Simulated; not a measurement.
The compound is AcO (space group Cmcm, No. 63), taken as the input geometry of an electronic-structure calculation (not necessarily at equilibrium); the starting structure was generated, so it need not be a known form of this composition.

Space group Cmcm (No. 63). a = 3.564 Å, b = 14.642 Å, c = 3.589 Å, α = 90.00°, β = 90.00°, γ = 90.00°
```csv
atom,site,symmetry,x,y,z
Ac,4c,m2m,0.5000,0.6445,0.2500
O,4c,m2m,0.5000,0.8132,0.2500
```

Bonds are taken as Ac–O below 2.9 Å. Atoms with one bond or none are removed and atoms with two bonds are replaced by edges, until no such atom is left.

Derive the underlying net.

The result is a uninodal 5-connected, two-periodic (layers) net: Ac and O are 5-connected nodes. The layers lie parallel to (010).

```json
{"node": "Ac and O", "links": "5", "point symbol": "4⁸·6²", "coordination sequence": "5 12 20 28 36 44 52 60"}
```

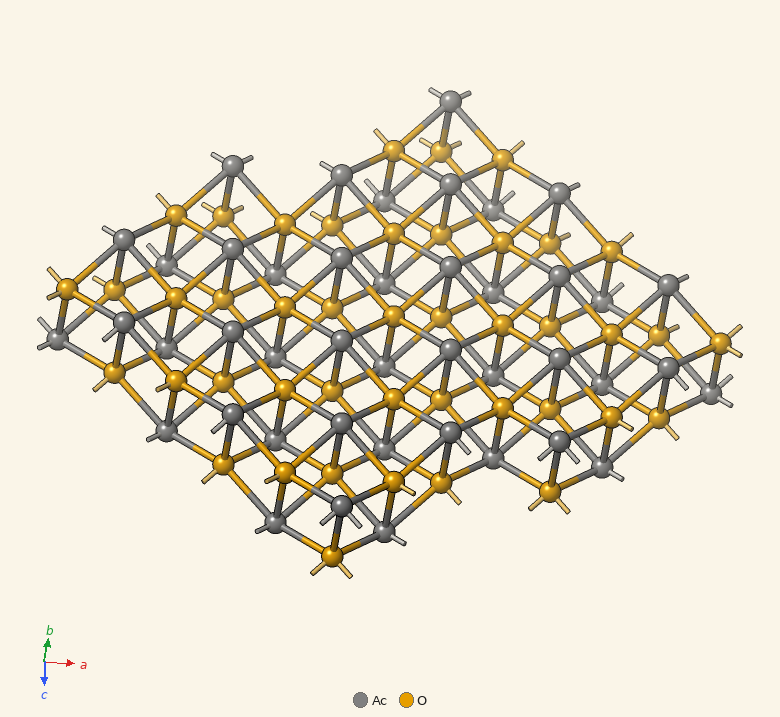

Nodes are coloured by element. One layer is drawn. Edges to nodes outside the piece are drawn as stubs.

Time and hardware: the PBEsol fixed-volume relaxation behind this (4 atoms in its input) was stopped at its time limit after 42 s of wall time on 4 threads (processor not recorded). The program was a development build.
